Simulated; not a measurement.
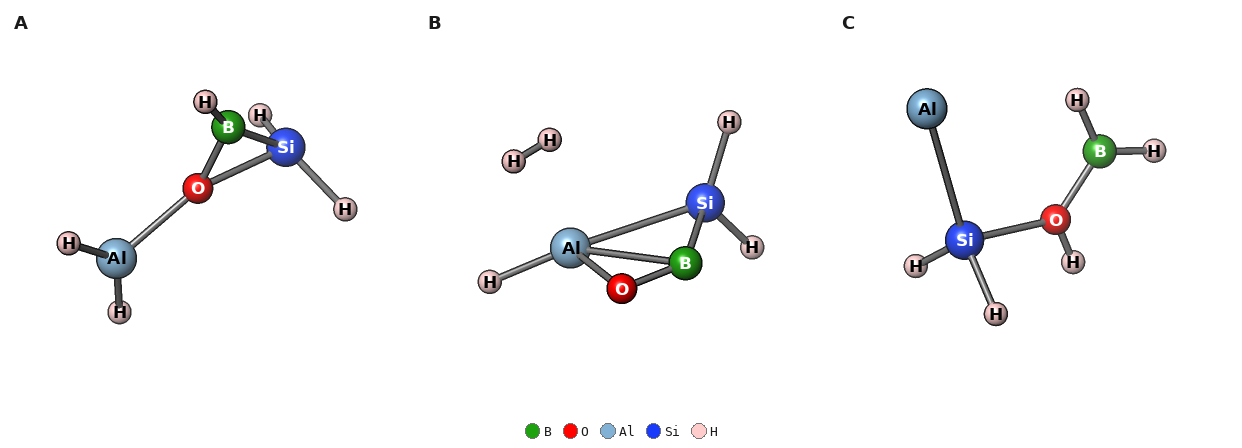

3 stationary structures of one formula. The species has charge +1 and is a spin singlet. Geometries: PBE0-D4/def2-TZVP. Electronic energies: B3LYP-D4/def2-TZVPP, without zero-point energy. No frequency run is at hand to confirm each as a minimum. Each is one conformer, not always the lowest.

Question: Which structure is the most stable?

Answer: A is lowest; C lies 0.487 eV above it, B lies 0.736 eV above it.

Time and hardware: 3 timed runs behind this (B3LYP-D4/def2-TZVPP; inputs of 9 atoms) needed 2.7 to 4.2 s of wall time each, on 2 threads of Intel Xeon 6975P-C. The hosts were shared, and the program was a development build.
